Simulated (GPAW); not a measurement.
# 1 ML Fe on Ta(110), 3 substrate layers: exchange couplings by hand from total energies

Aim: get Heisenberg couplings of 1 ML Fe on Ta(110), 3 substrate layers from the energies of collinear orders, with pencil and paper, and test them on an order left out of the fit.

Calculated with GPAW 26.7.0; PBE; plane waves with GPAW's PAW setups, scalar-relativistic.

### Step 1. Starting point

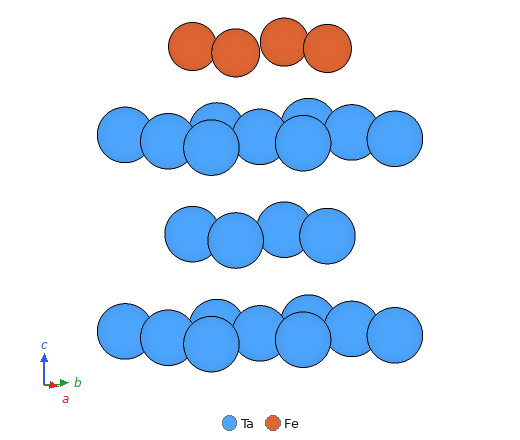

Start, viewed from the side, with the c axis up; tantalum blue, iron orange. 2×2×1 cells are drawn. Some periodic images of atoms are drawn too.

The cell holds 4 atoms: 3 Ta and 1 Fe. Its edges and angles: a = 2.860 Å, b = 2.860 Å, c = 20.794 Å, α = 90.0°, β = 90.0°, γ = 109.5°. pseudomorphic film on the substrate's lattice, hard-sphere layer spacings, unrelaxed, 14 A of vacuum. Vacuum lies along c.

### Step 2. The parallel order

All energies count from this run.

The input, order1.py:

```python
import json
import numpy as np
from ase import Atoms
from ase.parallel import paropen, parprint
from gpaw import GPAW

atoms = Atoms(['Ta', 'Ta', 'Ta', 'Fe'],
    cell=[[1.65128, -2.335263, 0.0],
         [1.65128, 2.335263, 0.0],
         [0.0, 0.0, 20.794118]],
    scaled_positions=[[0.0, 0.0, 0.336634],
         [0.5, 0.5, 0.448938],
         [0.0, 0.0, 0.561242],
         [0.5, 0.5, 0.663366]],
    pbc=True,
    magmoms=[0.0, 0.0, 0.0, 2.8])
atoms.calc = GPAW(mode={'name': 'pw', 'ecut': 500},
    xc='PBE',
    kpts={'size': (12, 12, 1), 'gamma': True},
    occupations={'name': 'fermi-dirac', 'width': 0.05},
    convergence={'density': 1e-05, 'energy': 1e-05},
    maxiter=250,
    symmetry={'tolerance': 1e-4},
    txt='order1.txt')
e = atoms.get_potential_energy(force_consistent=True)
res = {'free_energy': e, 'energy_sigma0': atoms.get_potential_energy(), 'fermi_energy': atoms.calc.get_fermi_level()}
res['moments'] = atoms.get_magnetic_moments().tolist()
res['total'] = atoms.get_magnetic_moment()
parprint('site moments (muB):', np.round(res['moments'], 3))
parprint(f"total moment: {res['total']:.3f} muB")
parprint(f'free energy: {e:.6f} eV')
atoms.calc.write('order1.gpw')
with paropen('results.json', 'w') as f:
    json.dump(res, f)
```

Launch:

```
OMP_NUM_THREADS=1 mpirun -n 4 gpaw python order1.py > order1.log
```

Numbers of over 12 decimals in the logs are rounded to 6 here.

What it wrote:

```text
site moments (muB): [-0.015 -0.02  -0.197  2.575]
total moment: 2.249 muB
free energy: -36.161037 eV

--- order1.txt ---
Input parameters:
  mode=PW(ecut=500),
  convergence={'density': 1e-05, 'energy': 1e-05},
  kpts=MonkhorstPack(size=(12, 12, 1), gamma=True),
  maxiter=250,
  occupations=Occupations(name='fermi-dirac', width=0.05),
  symmetry=Symmetry(tolerance=0.0001),
  xc=XC(name='PBE')

[...]
|         18 |         0.535 |     1.000 |         1.871 |     1.000 |
[...]
|         27 |         3.382 |     0.000 |         3.636 |     0.000 |
|         28 |         3.763 |     0.000 |         3.847 |     0.000 |
|         29 |         5.576 |     0.000 |         5.549 |     0.000 |
|        ... |               |           |               |           |
|         33 |         6.241 |     0.000 |         6.181 |     0.000 |

No gap
No difference between direct/indirect transitions

[key lines of the parts left out:]
Free energy:     -36.161037
Converged in 25 steps
dipole moment: (-23.734258, 0.000000, 0.068456)  # |e|*Ang
Fermi level: 2.329
```

The job ended after 1.8 min (4 MPI ranks of Arm Neoverse V1, shared host; peak memory 1.1 GiB; 7.2 min of CPU time).

Spin moment in the augmentation sphere by atom:

```
atom  spin moment in the augmentation sphere (μB)
 Ta1                                        -0.02
 Ta2                                        -0.02
 Ta3                                        -0.20
 Fe4                                         2.58
```

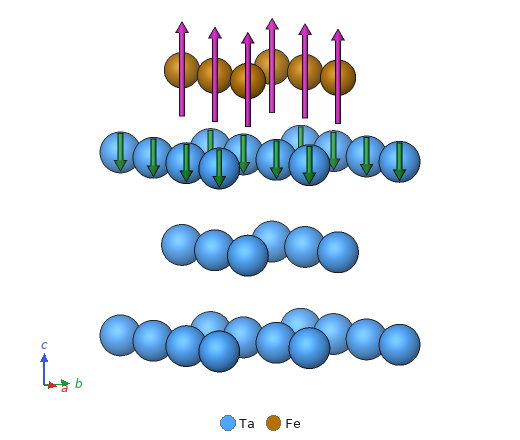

Spin moment in the augmentation sphere as arrows, the longest 2.58 μB. Up and down stand for the sign. Arrows give size and sign along the axis of quantisation, drawn up and down the page. Each arrow also spans its atom, so small moments look longer than they are. The two directions have two colours. 3×2×1 cells are drawn. Some periodic images of atoms are drawn too.

This step gave:

| Item | Value |
| --- | --- |
| magnetization | 2.249 μB |
| final state | ferromagnetic |

After 25 cycles the largest moment stands at 2.58 μB.

### Step 3. The orders used for the fit

The other orders were run with the same settings, on meshes that hold the same points. Free energies (smearing 0.05 eV, its entropy term included) are divided by the number of Fe atoms; q is in fractions of the reciprocal vectors of the first run's cell.

```
            order  atoms     mesh  free energy (eV)  eV per Fe  largest moment (μB)
              F +      4  12×12×1          -36.1610   -36.1610                 2.58
AF q=(0,1/2,0) +-      8   12×6×1          -72.1637   -36.0819                 2.56
```

### Step 4. Counting neighbours

With E = −Σ J e_i·e_j over ordered pairs of unit vectors, turning a neighbour from parallel to opposed costs 2J a Fe atom. So an order lies 2 Σ n J over the parallel one, n being the opposed neighbours in each shell.

```
shell  distance (Å)  neighbours  opposed in AF q=(0,1/2,0) +-  opposed in AF q=(1/2,1/2,0) +-
   J1          2.86           4                             2                               4
   J2          3.30           2                             2                               0
```

Only J1 is kept.

### Step 5. Solving

```
2 × 2 × J1 = +79.18 meV    (AF q=(0,1/2,0) +-)
J1 = +19.80 meV
```

### Step 6. The test

The couplings now give the orders that were left out:

```
2 × 4 × (+19.80) = +158.40 meV    (AF q=(1/2,1/2,0) +-)
```

The runs themselves:

```
              order  atoms    mesh  free energy (eV)  eV per Fe  largest moment (μB)  over the parallel order (meV)  foretold (meV)
AF q=(1/2,1/2,0) +-      8  6×12×1          -72.1605   -36.0802                 2.60                         +80.80         +158.40
```

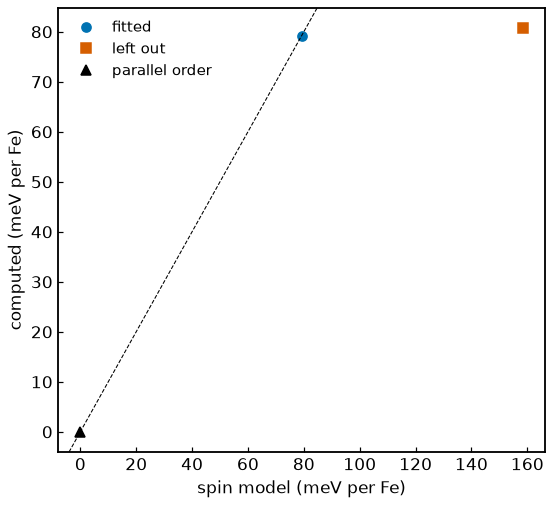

Computed energies of the orders against the model; the dashed line marks agreement.

### Step 7. One more shell

The miss asks for the next shell, which takes one more order into the fit and leaves none for a test.

```
2 × 2 × J1 + 2 × 2 × J2 = +79.18 meV    (AF q=(0,1/2,0) +-)
2 × 4 × J1 = +80.80 meV    (AF q=(1/2,1/2,0) +-)
J1 = +10.10 meV
J2 = +9.70 meV
```

### Step 8. Outcome

```
J1 (Fe–Fe at 2.86 Å)                : 19.8 meV
largest miss on the orders left out : 78 meV
J1 with 2 shells                    : 10.1 meV
J2 with 2 shells                    : 9.7 meV
```

In words: The model misses the order left out by 78 meV, 96 % of the span of the orders, so it fails: these couplings alone don't describe the crystal. With the next shell added the couplings are J1 = +10.10 and J2 = +9.70 meV, untested. The first dropped shell that the test feels is J2 at 3.30 Å. The site moments spread by 1.4 % over the orders. In a metal couplings reach far, and the mesh was not tested. The couplings are effective ones: further shells with opposed neighbours are folded into them or show in the miss. No mean-field temperature is given: it needs a model that holds, an unfrustrated order and couplings in all three dimensions.

[Logs and program files are shortened in this print: banners, set-up blocks, solver, clock and traceback lines can be left out without a mark of their own.]

[Logs are printed without paths, hosts, clocks, repeated set-up lines and the standing remarks that a program may print on its own settings, such as how far it seeks lower states.]

[Hosts, paths, dates, database ids (printed as entryN), source tags and the programs' standing remarks are cut or masked in the printed files.]

[Where a cell is said to come from a database of computed structures, the database is the Materials Project.]
